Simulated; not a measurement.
# How the conductance of Os/LiF/Al changes with thickness, part 2 of 5

How fast does the current through Os/LiF/Al fall with each added layer? The lower electrode is Os hcp(0001), the upper one Al fcc(111); the barrier is LiF rock salt(111) (F and F faces). In the first transport cell, after relaxation, the nearest pair of electrode and barrier is Os–F at 2.11 Å, along the normal, at the lower face and Al–F at 1.87 Å, along the normal, at the upper one. All share a net of side 2.75 Å, which strains the lower electrode by +0.0 %, the upper one by -3.7 % and the barrier by -4.5 %, against typed lattice constants near PBE's. The first steps treat the bulk electrodes alone.

PBE DFT, plane waves, PAW files (the session's first sound run).

So far. Step 2 (Layer spacing of the electrode, 2 atoms, electrode Os …): Little changed from the start: no atom moved by 0.005 Å and no cell edge by 0.1 %.

### 3. The strained electrode, 3 atoms, electrode Al fcc(111)

System of this step: Al. The structure is trigonal, space group R-3m (No. 166). The conventional cell has a = 2.750 Å, b = 2.750 Å, c = 7.180 Å, α = 90.00°, β = 90.00°, γ = 120.00°. Al has 12 Al at 2.75 to 2.87 Å nearest.

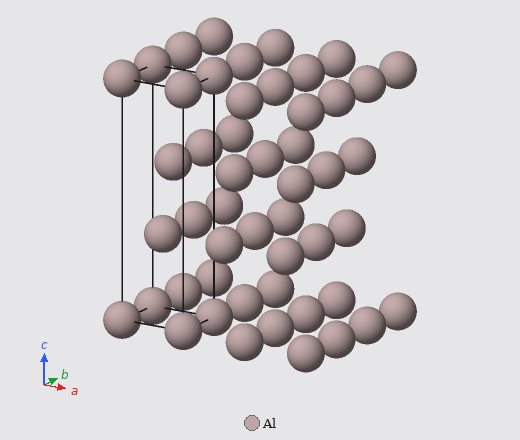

The cell of this step (aluminium light grey). 3×3×1 cells are drawn. Some periodic images of atoms are drawn too.

The electrode is held to the junction's net and relaxed along the normal; its spacing is used for the ideal lead layers.

File input.yaml:

```yaml
crystal:
  lattice:
    - [2.75, 0.0, 0.0]
    - [-1.375, 2.3815698604, 0.0]
    - [0.0, 0.0, 7.1804571915]
  atoms:
    - { symbol: Al, position: [0.0, 0.0, 0.0] }
    - { symbol: Al, position: [0.3333333333, 0.6666666667, 0.3333333333] }
    - { symbol: Al, position: [0.6666666667, 0.3333333333, 0.6666666667] }
kpoints:
  mp_grid: { grid: [18, 18, 4] }
scf:
  occupations: { method: fermi_dirac, width: 0.1 }
  max_iter: 150
hamiltonian:
  xc: pbe
relax:
  f_tol: 0.01
  max_steps: 40
  cell: { fix: [a, b, angles] }
```

Started as:

```console
dft run input.yaml --threads 4 --pin off --max-ram 12288MiB --backend cpu --events-out ev --progress --plain --runs-dir out
```

Numbers of over 12 decimals in the logs are rounded to 6 here.

The log of the run:

```text
[...]
Crystal: 3 atoms, lattice volume = 47.027 Å³
Basis set: ecut = 420 eV, 905 PW (Γ), exchange–correlation on 40×40×96 points (8 copies of the dense FFT grid, shifted against one another)
Bands: 9, of which v1, the nominal top of the filled ones, is band 5 counted from 1 (4 counted from 0)
Symmetry: 36 space group operations
[...]
k-points: 138 of 1296
[...]
SCF iter   1: F=—  HF=-1612.450743 eV  |F-HF|=—  |Δ(HF+E_count)|=         —  Δρ=9.36e-4  dr2=3.99e-4  ethr=1.77e-3  ⟨swp⟩=6.1  Hψ=22409  notcnv=0  defer=23
automatic band count: the SCF goes on with 13 bands, as 9 were too few: the levels above may hold too much charge
[...]
SCF iter   2: F=—  HF=-1612.450715 eV  |F-HF|=—  |Δ(HF+E_count)|=   2.80e-5  Δρ=5.66e-4  dr2=1.54e-4  ethr=4.43e-6  ⟨swp⟩=1.4  Hψ=3018  notcnv=0  defer=34
[...]
SCF iter   6: F=-1612.450678 eV  HF=-1612.450678 eV  |F-HF|=0.00e0  |Δ(HF+E_count)|=  6.73e-11  Δρ=4.38e-8  dr2=6.14e-13  ethr=1.00e-12  ⟨swp⟩=1.0  Hψ=3894  notcnv=0
SCF 1 converged in 6 iterations: F = -1612.450678 eV  dr2 = 6.14e-13
[...]
relax step   1: F+E_penalty+E_count = -1612.45067841 eV  Δ(F+E_penalty+E_count) = +0.000e0 eV  max|allowed force component| = 3.478e-28 eV/Å  Δτ_max = 0.0000 Å  P = +4.985 GPa  Ω = 47.027 Å³  fix = [a, b, alpha, beta, gamma]  reactions: a +6.924, b +6.924 GPa  (6 SCF iters, dr2 threshold 1.00e-7 eV, accepted)
Crystal: 3 atoms, lattice volume = 47.371 Å³
Basis set: ecut = 420 eV, 931 PW (Γ), exchange–correlation on 40×40×96 points (8 copies of the dense FFT grid, shifted against one another)
Bands: 13, of which v1, the nominal top of the filled ones, is band 5 counted from 1 (4 counted from 0)
[...]
SCF iter   6: F=-1612.452241 eV  HF=-1612.452241 eV  |F-HF|=9.09e-13  |Δ(HF+E_count)|=  1.36e-12  Δρ=1.49e-9  dr2=7.07e-16  ethr=1.00e-12  ⟨swp⟩=1.0  Hψ=4140  notcnv=0
SCF 2 converged in 6 iterations: F = -1612.452241 eV  dr2 = 7.07e-16
relax step   2: F+E_penalty+E_count = -1612.45224092 eV  Δ(F+E_penalty+E_count) = -1.563e-3 eV  max|allowed force component| = 1.403e-27 eV/Å  Δτ_max = 0.0000 Å  P = +4.397 GPa  Ω = 47.371 Å³  energy of the carried Pulay correction = -1.529e-4 eV  fix = [a, b, alpha, beta, gamma]  reactions: a +6.349, b +6.349 GPa  (6 SCF iters, dr2 threshold 3.00e-7 eV, accepted)
Crystal: 3 atoms, lattice volume = 47.649 Å³
[...]
SCF iter   6: F=-1612.452535 eV  HF=-1612.452535 eV  |F-HF|=2.27e-13  |Δ(HF+E_count)|=  1.36e-12  Δρ=1.68e-9  dr2=8.23e-16  ethr=1.00e-12  ⟨swp⟩=1.0  Hψ=4140  notcnv=0
SCF 3 converged in 6 iterations: F = -1612.452535 eV  dr2 = 8.23e-16
relax step   3: F+E_penalty+E_count = -1612.45253534 eV  Δ(F+E_penalty+E_count) = -2.944e-4 eV  max|allowed force component| = 6.224e-28 eV/Å  Δτ_max = 0.0000 Å  P = +3.945 GPa  Ω = 47.649 Å³  energy of the carried Pulay correction = -2.756e-4 eV  fix = [a, b, alpha, beta, gamma]  reactions: a +5.927, b +5.927 GPa  (6 SCF iters, dr2 threshold 3.00e-7 eV, accepted)
Basis set: ecut = 420 eV, 931 PW (Γ), exchange–correlation on 40×40×100 points (8 copies of the dense FFT grid, shifted against one another)
[...]
SCF iter   7: F=-1612.452851 eV  HF=-1612.452851 eV  |F-HF|=4.55e-13  |Δ(HF+E_count)|=  4.55e-13  Δρ=6.40e-12  dr2=1.77e-20  ethr=1.00e-12  ⟨swp⟩=1.0  Hψ=4140  notcnv=0
SCF 4 converged in 7 iterations: F = -1612.452851 eV  dr2 = 1.77e-20
relax step   4: F+E_penalty+E_count = -1612.45285130 eV  Δ(F+E_penalty+E_count) = -3.160e-4 eV  max|allowed force component| = 1.754e-24 eV/Å  Δτ_max = 0.0000 Å  P = +3.954 GPa  Ω = 47.649 Å³  fix = [a, b, alpha, beta, gamma]  reactions: a +5.933, b +5.933 GPa  stress off target by 2.50e-3 GPa on what of the cell is left free  SCF on the basis re-selected at this cell (its energy is not comparable with the rows above)  (7 SCF iters)
[...]
SCF converged after 7 iterations
Free energy (F): -1612.452851 eV
[...]
Internal energy: -1612.413946 eV  (E = F + TS)
E sigma→0 (E₀):  -1612.433399 eV
Entropy (-TS):   -0.038905 eV (-12.968 meV/atom)
Fermi energy:    8.335715 eV
[...]
--- Stress (GPa, compression-positive) ---
        5.932865       0.000000       0.000000
        0.000000       5.932865      -0.000000
        0.000000      -0.000000      -0.002499
  P = ⅓ Tr σ = 3.9544 GPa (39.544 kbar)
--- Relaxed structure (3 steps of the walk, 3 accepted, 1 SCFs on fresh bases) ---
[...]
cell:  # Å, volume = 47.6489 Å³
    - [2.750000, 0, 0]
    - [-1.375000, 2.381570, 0]
    - [0, 0, 7.275404]
  atoms:
    - { symbol: Al, position: [0, 0, 0] }
    - { symbol: Al, position: [0.333333, 0.666667, 0.333333] }
    - { symbol: Al, position: [0.666667, 0.333333, 0.666667] }
```

Elapsed: 3.3 s, on 4 threads of Arm Neoverse V2, shared host; peak memory 0.36 GiB.

Relaxation path:

```
step  energy less that of the first step (eV)  largest force component (eV/Å)  pressure (GPa)  volume (Å³)
   1                                   0.0000                          0.0000            4.98        47.03
   2                                  -0.0016                          0.0000            4.40        47.37
   3                                  -0.0019                          0.0000            3.95        47.65
  4*                                  -0.0022                          0.0000            3.95        47.65
```

Relaxation steps marked * repeat the geometry before them on a plane-wave basis chosen anew for their cell, so energy and pressure can jump there.

Forces are held to the 36 operations that the run works with; a distortion that breaks them can't arise in this run.

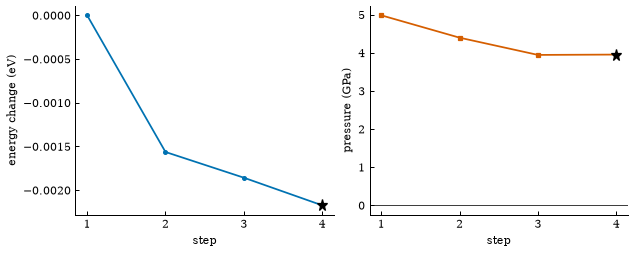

Energy and pressure along the relaxation. Stars mark steps on a basis chosen anew.

```
conventional cell, symmetrised  before  after  change
                         a (Å)   2.750  2.750  -0.0 %
                         b (Å)   2.750  2.750  -0.0 %
                         c (Å)   7.180  7.275  +1.3 %
              volume (Å³/atom)   15.68  15.88  +1.3 %
```

The relaxed structure:

```xyz
3
Lattice="2.7500 0.0000 0.0000 -1.3750 2.3816 0.0000 0.0000 0.0000 7.2754" Properties=species:S:1:pos:R:3 pbc="T T T"
Al    0.0000    0.0000    0.0000
Al    0.0000    1.5877    2.4251
Al    1.3750    0.7939    4.8503
```

Numbers from this step:

```
free energy  : -1612.4529 eV
Fermi energy : 8.336 eV
pressure     : 3.954 GPa
```

### 4. Relaxing the interfaces

System of this step: Os/LiF/Al. The cell holds 17 atoms: 4 Os, 5 F, 4 Li and 4 Al. Cell: a = 2.750 Å, b = 2.750 Å, c = 43.287 Å, α = 90.0°, β = 90.0°, γ = 120.0°. Vacuum lies along c.

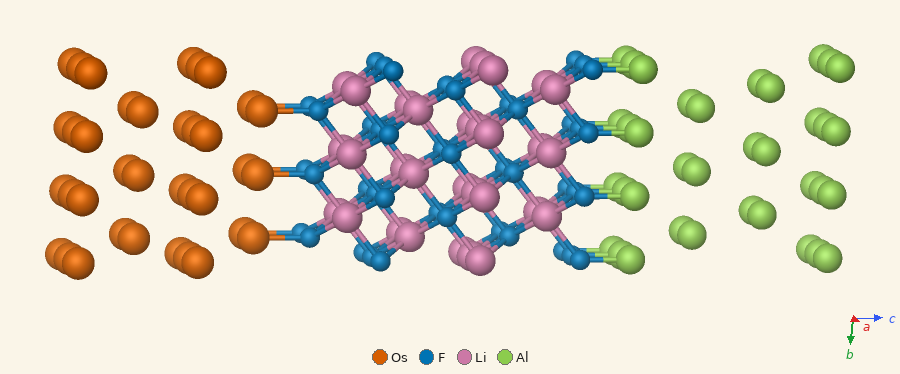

The cell of this step (osmium orange, fluorine blue, lithium pink, aluminium green). 2×3×1 cells are drawn. Some periodic images of atoms are drawn too.

Tunnelling depends exponentially on distance, so the interfaces are relaxed first. A short slab in vacuum serves: only the barrier and the layers next to it are taken over, and later cells can add or drop layers in the barrier's middle. The dipole correction removes the field that unlike faces would set up across the vacuum.

File input.yaml:

```yaml
crystal:
  lattice:
    - [2.75, 0.0, 0.0]
    - [-1.375, 2.3815698604, 0.0]
    - [0.0, 0.0, 43.2871795685]
  atoms:
    - { symbol: Os, position: [0.0, 0.0, 0.1848122257] }
    - { symbol: Os, position: [0.33333333, 0.66666667, 0.2350580496] }
    - { symbol: Os, position: [0.0, 0.0, 0.2853038734] }
    - { symbol: Os, position: [0.33333333, 0.66666667, 0.3355496973] }
    - { symbol: F, position: [0.33333333, 0.66666667, 0.3831388454] }
    - { symbol: Li, position: [0.66666667, 0.33333333, 0.4111255451] }
    - { symbol: F, position: [0.0, 0.0, 0.4391122449] }
    - { symbol: Li, position: [0.33333333, 0.66666667, 0.4670989446] }
    - { symbol: F, position: [0.66666667, 0.33333333, 0.4950856443] }
    - { symbol: Li, position: [0.0, 0.0, 0.5230723441] }
    - { symbol: F, position: [0.33333333, 0.66666667, 0.5510590438] }
    - { symbol: Li, position: [0.66666667, 0.33333333, 0.5790457436] }
    - { symbol: F, position: [0.0, 0.0, 0.6070324433] }
    - { symbol: Al, position: [0.0, 0.0, 0.6493082399] }
    - { symbol: Al, position: [0.33333333, 0.66666667, 0.7046014181] }
    - { symbol: Al, position: [0.66666667, 0.33333333, 0.7598945962] }
    - { symbol: Al, position: [0.0, 0.0, 0.8151877743] }
kpoints:
  mp_grid: { grid: [12, 12, 1] }
scf:
  occupations: { method: fermi_dirac, width: 0.1 }
  max_iter: 150
hamiltonian:
  xc: pbe
efield:
  axis: 3
  dipole_correction: true
relax:
  f_tol: 0.04
  max_steps: 60
output:
  forces: true
```

The log of the run:

```text
[...]
Crystal: 17 atoms, lattice volume = 283.501 Å³
Basis set: ecut = 420 eV, 5563 PW (Γ), exchange–correlation on 40×40×600 points (8 copies of the dense FFT grid, shifted against one another)
Bands: 79, of which v1, the nominal top of the filled ones, is band 62 counted from 1 (61 counted from 0)
Symmetry: 6 space group operations
[...]
k-points: 19 of 144 (time reversal used)
[...]
SCF iter   1: F=—  HF=-52559.951141 eV  |F-HF|=—  |Δ(HF+E_count)|=         —  Δρ=1.98e-2  dr2=1.83e2  ethr=1.77e-3  p=0.102 e·Å  D=6.53e-2 V/Å  ΔV_dip=-2.83 eV  dr2_dipole=2.64e2  V_vac-E_F(+/−)=3.11/5.95 eV  ⟨swp⟩=8.6  Hψ=7123  notcnv=0  defer=38
efield: sawtooth ramp at fractional position 0.9500 (placed from the atoms, in the widest stretch of the axis that holds none; the zero of the levels goes with the place), width 0.1000; the density the first Hamiltonian is built on has a dipole p = 0.102 e·Å; the dipole correction subtracts the counter field D = 6.53e-2 V/Å, which shifts the + side's vacuum level by -2.83 eV against the − side's; the planar-averaged density in the ramp window peaks in size at 2.4e-4 e/Å³
[...]
SCF iter   2: F=—  HF=-52559.185290 eV  |F-HF|=—  |Δ(HF+E_count)|=   7.66e-1  Δρ=8.32e-3  dr2=1.65e1  ethr=1.77e-3  p=0.054 e·Å  D=3.43e-2 V/Å  ΔV_dip=-1.48 eV  dr2_dipole=2.00e1  V_vac-E_F(+/−)=3.88/5.36 eV  ⟨swp⟩=2.1  Hψ=1949  notcnv=0  defer=57
[...]
SCF iter   7: F=-52559.093350 eV  HF=-52559.093353 eV  |F-HF|=2.39e-6  |Δ(HF+E_count)|=   3.14e-7  Δρ=2.63e-5  dr2=2.25e-6  ethr=3.25e-8  p=0.051 e·Å  D=3.23e-2 V/Å  ΔV_dip=-1.40 eV  dr2_dipole=6.60e-7  V_vac-E_F(+/−)=3.91/5.31 eV  ⟨swp⟩=4.2  Hψ=4430  notcnv=0
SCF 1 converged in 7 iterations: F = -52559.093350 eV  dr2 = 2.25e-6
[...]
relax step   1: F+E_penalty+E_count = -52559.09335040 eV  Δ(F+E_penalty+E_count) = +0.000e0 eV  max|allowed force component| = 1.661e0 eV/Å  Δτ_max = 0.0000 Å  (7 SCF iters, dr2 threshold 4.00e-5 eV, accepted)
[...]
SCF iter   1: F=—  HF=-52559.210561 eV  |F-HF|=—  |Δ(HF+E_count)|=         —  Δρ=1.04e-2  dr2=2.38e0  ethr=1.96e-3  p=0.051 e·Å  D=3.23e-2 V/Å  ΔV_dip=-1.40 eV  dr2_dipole=3.73e-1  V_vac-E_F(+/−)=3.91/5.31 eV  ⟨swp⟩=1.0  Hψ=5503  notcnv=0  defer=40
efield: sawtooth ramp at fractional position 0.9500 (handed on by an earlier solve), width 0.1000; the density the first Hamiltonian is built on has a dipole p = 0.051 e·Å; the dipole correction subtracts the counter field D = 3.23e-2 V/Å, which shifts the + side's vacuum level by -1.40 eV against the − side's; the planar-averaged density in the ramp window peaks in size at 1.8e-5 e/Å³
[...]
SCF iter   2: F=—  HF=-52559.202205 eV  |F-HF|=—  |Δ(HF+E_count)|=   8.36e-3  Δρ=6.12e-3  dr2=3.12e-1  ethr=1.94e-3  p=0.042 e·Å  D=2.69e-2 V/Å  ΔV_dip=-1.16 eV  dr2_dipole=2.22e-2  V_vac-E_F(+/−)=3.90/5.07 eV  ⟨swp⟩=2.3  Hψ=2515  notcnv=0  defer=38
[...]
SCF iter   6: F=-52559.129815 eV  HF=-52559.129834 eV  |F-HF|=1.96e-5  |Δ(HF+E_count)|=   1.67e-5  Δρ=6.27e-5  dr2=2.53e-5  ethr=8.13e-8  p=0.047 e·Å  D=2.99e-2 V/Å  ΔV_dip=-1.30 eV  dr2_dipole=7.13e-6  V_vac-E_F(+/−)=3.91/5.20 eV  ⟨swp⟩=3.1  Hψ=5616  notcnv=0
SCF 2 converged in 6 iterations: F = -52559.129815 eV  dr2 = 2.53e-5
relax step   2: F+E_penalty+E_count = -52559.12981463 eV  Δ(F+E_penalty+E_count) = -3.646e-2 eV  max|allowed force component| = 1.524e0 eV/Å  Δτ_max = 0.1948 Å  (6 SCF iters, dr2 threshold 1.00e-4 eV, accepted)
[...]
SCF iter   6: F=-52559.233720 eV  HF=-52559.233730 eV  |F-HF|=9.34e-6  |Δ(HF+E_count)|=   5.47e-6  Δρ=2.57e-5  dr2=8.48e-6  ethr=7.60e-8  p=0.049 e·Å  D=3.12e-2 V/Å  ΔV_dip=-1.35 eV  dr2_dipole=2.22e-6  V_vac-E_F(+/−)=3.90/5.25 eV  ⟨swp⟩=4.0  Hψ=4082  notcnv=0
SCF 3 converged in 6 iterations: F = -52559.233720 eV  dr2 = 8.48e-6
relax step   3: F+E_penalty+E_count = -52559.23372048 eV  Δ(F+E_penalty+E_count) = -1.039e-1 eV  max|allowed force component| = 3.390e-1 eV/Å  Δτ_max = 0.0818 Å  (6 SCF iters, dr2 threshold 1.00e-4 eV, accepted)
[...]
relax step   4: F+E_penalty+E_count = -52559.23825955 eV  Δ(F+E_penalty+E_count) = -4.539e-3 eV  max|allowed force component| = 3.949e-1 eV/Å  Δτ_max = 0.0572 Å  (6 SCF iters, dr2 threshold 7.18e-6 eV, accepted)
[...]
relax step   5: F+E_penalty+E_count = -52559.25193731 eV  Δ(F+E_penalty+E_count) = -1.368e-2 eV  max|allowed force component| = 4.772e-2 eV/Å  Δτ_max = 0.0614 Å  (6 SCF iters, dr2 threshold 9.74e-6 eV, accepted)
SCF iter   1: F=—  HF=-52559.252690 eV  |F-HF|=—  |Δ(HF+E_count)|=         —  Δρ=6.25e-4  dr2=3.47e-3  ethr=3.46e-5  p=0.049 e·Å  D=3.15e-2 V/Å  ΔV_dip=-1.36 eV  dr2_dipole=5.62e-4  V_vac-E_F(+/−)=3.90/5.26 eV  ⟨swp⟩=2.1  Hψ=2817  notcnv=0  defer=71
[...]
SCF iter   7: F=-52559.252237 eV  HF=-52559.252237 eV  |F-HF|=7.93e-10  |Δ(HF+E_count)|=   2.50e-8  Δρ=1.16e-6  dr2=7.82e-9  ethr=8.13e-11  p=0.049 e·Å  D=3.16e-2 V/Å  ΔV_dip=-1.37 eV  dr2_dipole=3.70e-11  V_vac-E_F(+/−)=3.89/5.26 eV  ⟨swp⟩=4.4  Hψ=4424  notcnv=0
SCF 6 converged in 7 iterations: F = -52559.252237 eV  dr2 = 7.82e-9
relax step   6: F+E_penalty+E_count = -52559.25223671 eV  Δ(F+E_penalty+E_count) = -2.994e-4 eV  max|allowed force component| = 2.247e-2 eV/Å  Δτ_max = 0.0081 Å  (7 SCF iters, accepted)
SCF converged after 7 iterations
Free energy (F): -52559.252237 eV
[...]
Internal energy: -52559.072522 eV  (E = F + TS)
E sigma→0 (E₀):  -52559.162380 eV
Entropy (-TS):   -0.179714 eV (-10.571 meV/atom)
Fermi energy:    7.006216 eV
Dipole field:    D = 0.031596 V/Å  (p = 0.049502 e·Å, saw-weighted, corrected)
Work function:   Φ+ = 3.8924 eV   Φ− = 5.2602 eV
Levels:          The Fermi level and band energies are counted from a zero that moves with the ramp; work functions are not
[...]
--- Forces (eV/Å), atoms counted from 1 ---
  atom   1  Os     0.00000000     0.00000000    -0.00022904
  atom   2  Os     0.00000000    -0.00000000    -0.00086006
  atom   3  Os     0.00000000     0.00000000     0.00261422
  atom   4  Os     0.00000000    -0.00000000    -0.00470536
  atom   5  F      0.00000000     0.00000000     0.00291192
  atom   6  Li     0.00000000     0.00000000    -0.00313315
  atom   7  F     -0.00000000     0.00000000     0.00258964
  atom   8  Li     0.00000000     0.00000000    -0.00519695
  atom   9  F      0.00000000     0.00000000     0.00942663
  atom  10  Li     0.00000000     0.00000000    -0.00238961
  atom  11  F      0.00000000     0.00000000     0.00202206
  atom  12  Li     0.00000000     0.00000000    -0.00636455
  atom  13  F      0.00000000    -0.00000000     0.02246960
  atom  14  Al     0.00000000    -0.00000000    -0.01785189
  atom  15  Al     0.00000000    -0.00000000     0.00017392
  atom  16  Al    -0.00000000    -0.00000000     0.00025630
  atom  17  Al     0.00000000     0.00000000    -0.00174166
  max |Σ_I F_I| component: 7.97e-6 eV/Å
--- Relaxed structure (6 steps of the walk, 6 accepted, 0 SCFs on fresh bases) ---
  F+E_penalty+E_count = -52559.25223671 eV   max|allowed force component| = 2.247e-2 eV/Å
  atoms:
    - { symbol: Os, position: [1.0884539428725823e-17, 4.046487614773101e-17, 0.189759] }
    - { symbol: Os, position: [0.333333, 0.666667, 0.238694] }
    - { symbol: Os, position: [1.0884539428725854e-17, 4.04648761477311e-17, 0.289136] }
    - { symbol: Os, position: [0.333333, 0.666667, 0.337129] }
    - { symbol: F, position: [0.333333, 0.666667, 0.385853] }
    - { symbol: Li, position: [0.666667, 0.333333, 0.410880] }
    - { symbol: F, position: [1.088453942872585e-17, 4.0464876147731135e-17, 0.439640] }
    - { symbol: Li, position: [0.333333, 0.666667, 0.466222] }
    - { symbol: F, position: [0.666667, 0.333333, 0.494765] }
    - { symbol: Li, position: [1.0884539428726148e-17, 4.0464876147731424e-17, 0.521359] }
    - { symbol: F, position: [0.333333, 0.666667, 0.549939] }
    - { symbol: Li, position: [0.666667, 0.333333, 0.576661] }
    - { symbol: F, position: [1.0884539428725765e-17, 4.046487614773092e-17, 0.603971] }
    - { symbol: Al, position: [1.0884539428725873e-17, 4.046487614773112e-17, 0.647149] }
    - { symbol: Al, position: [0.333333, 0.666667, 0.703376] }
    - { symbol: Al, position: [0.666667, 0.333333, 0.757931] }
    - { symbol: Al, position: [1.0884539428725793e-17, 4.046487614773095e-17, 0.813022] }
```

Run time: 39 s. Hardware: 4 threads; peak memory 0.96 GiB; 2.6 min of CPU time.

This run has no spin polarisation although its electron count is odd.

Relaxation path:

```
step  energy less that of the first step (eV)  largest force component (eV/Å)
   1                                   0.0000                          1.6612
   2                                  -0.0365                          1.5240
   3                                  -0.1404                          0.3390
   4                                  -0.1449                          0.3949
   5                                  -0.1586                          0.0477
   6                                  -0.1589                          0.0225
```

Forces are held to the 6 operations that the run works with; a distortion that breaks them can't arise in this run.

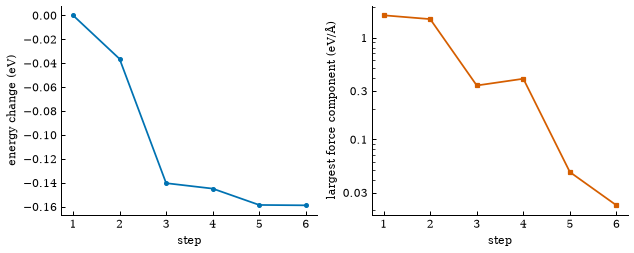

Energy and largest force along the relaxation.

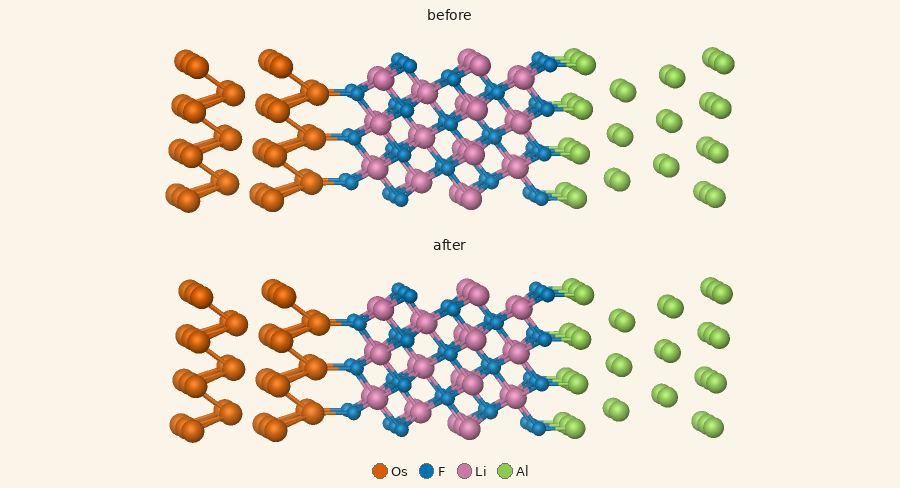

Before and after, at one scale. Bonds to atoms that aren't drawn are left out.

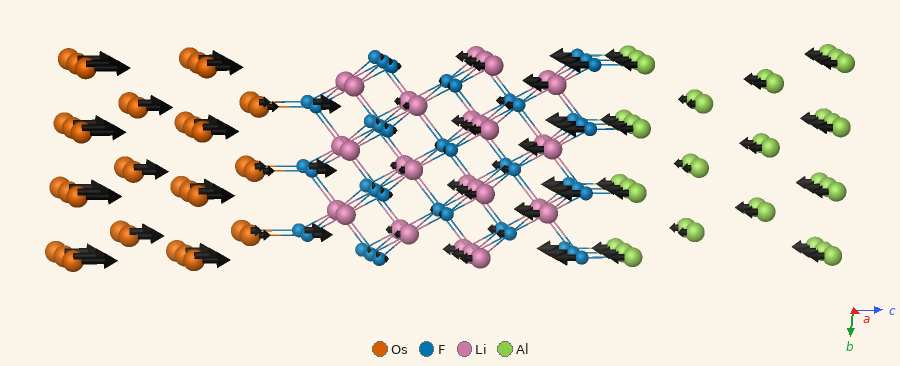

Displacements in the relaxation, exaggerated; the longest in the cell stands for 0.21 Å. 2×3×1 cells are drawn. Some periodic images of atoms are drawn too.

The atoms that moved most (Å):

```
atom     dx     dy      dz  length
 Os1  0.000  0.000   0.214   0.214
 Os3  0.000  0.000   0.166   0.166
 Os2  0.000  0.000   0.157   0.157
 F13  0.000  0.000  -0.133   0.133
  F5  0.000  0.000   0.117   0.117
Li12  0.000  0.000  -0.103   0.103
Al17  0.000  0.000  -0.094   0.094
Al14  0.000  0.000  -0.093   0.093
```

Numbers from this step:

```yaml
free_energy: -52559.2522 eV
fermi_energy: 7.006 eV
work_function_upper_face: 3.892 eV
work_function_lower_face: 5.260 eV
dipole_moment: 0.04950 e·Å
dipole_field: 0.03160 V/Å
```

The largest force component on a free atom ends at 0.022 eV/Å. The work functions of the outer faces are 5.26 and 3.89 eV.

[end of part 2 of 5]

[Logs are printed without paths, hosts, clocks, repeated set-up lines and the standing remarks that a program may print on its own settings, such as how far it seeks lower states.]

[Hosts, paths, dates, database ids (printed as entryN), source tags and the programs' standing remarks are cut or masked in the printed files.]
